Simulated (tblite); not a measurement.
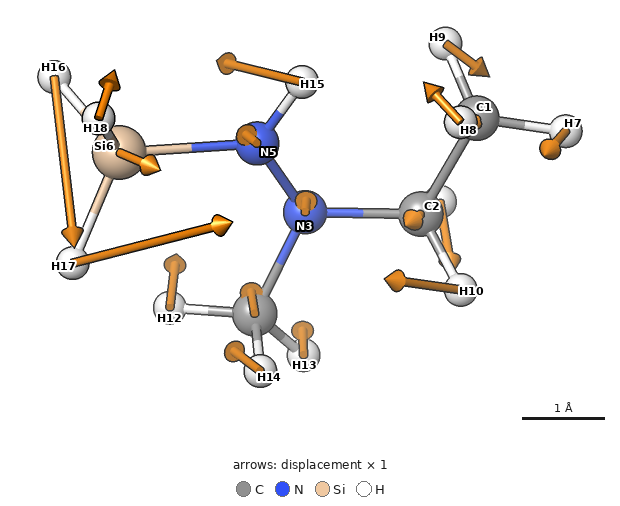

This is a relaxation of C₃H₁₂N₂Si. The starting structure is drawn; orange arrows show the displacements, at their true length. The two geometries are superimposed by the best rigid fit.

Style: ball-and-stick. Shown at a tilt.

Computed with GFN2-xTB geometry optimisation, gas phase in tblite. 

### Which element moves most?

Hydrogen: up to 2.68 Å, against 0.83 Å for carbon.

### Describe the change and its energy.

The largest move after the best rigid fit is that of an H atom, 2.68 Å. By element the largest moves are H 2.68 Å, C 0.83 Å, Si 0.79 Å, N 0.58 Å. Among the contacts that change: N–N 1.324 → 1.414 Å, C–H 1.141 → 1.099 Å, C–H 1.126 → 1.086 Å, H–Si 1.489 → 1.460 Å. Bond angles that change, for instance: C–N–N 121.4° → 111.2°, N–N–H 119.2° → 109.3°, C–N–N 121.1° → 112.2°. Among other motions, groups turn about N–Si by about 20°. The energy falls by 1.341 eV in 203 geometry steps.
